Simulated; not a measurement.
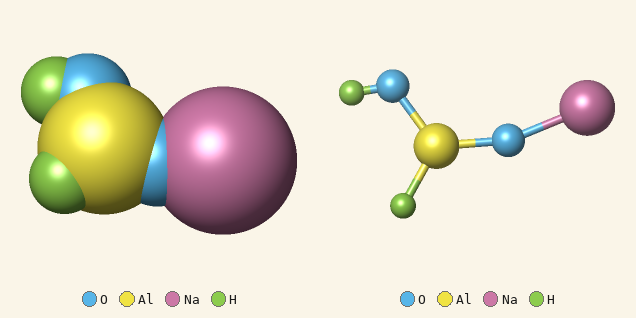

Both panels show the same species.

The geometry was computed by an optimisation with PBE-D4/def2-SVP. No frequency run is at hand to confirm it as a minimum.

Question: Which formula does it have?

Answer: AlH₂NaO₂, 6 atoms: 1 aluminium, 2 hydrogen, 1 sodium and 2 oxygen.

Question: How many atoms are distinct by symmetry?

Answer: 6: 1 O, 1 Al, 1 O, 1 Na, 1 H, 1 H.

Question: Count the bonded pairs by element.

Answer: 2 Al–O, 1 O–H, 1 Al–H, 1 Na–O. Sticks follow a distance rule.

Question: What is the point group of this geometry?

Answer: Cs.

Time and hardware: the calculation behind this (6 atoms in its input) took 13 s (wall time) on 2 threads of Arm Neoverse V1. The host was shared, so the time is rough. The program was a development build.
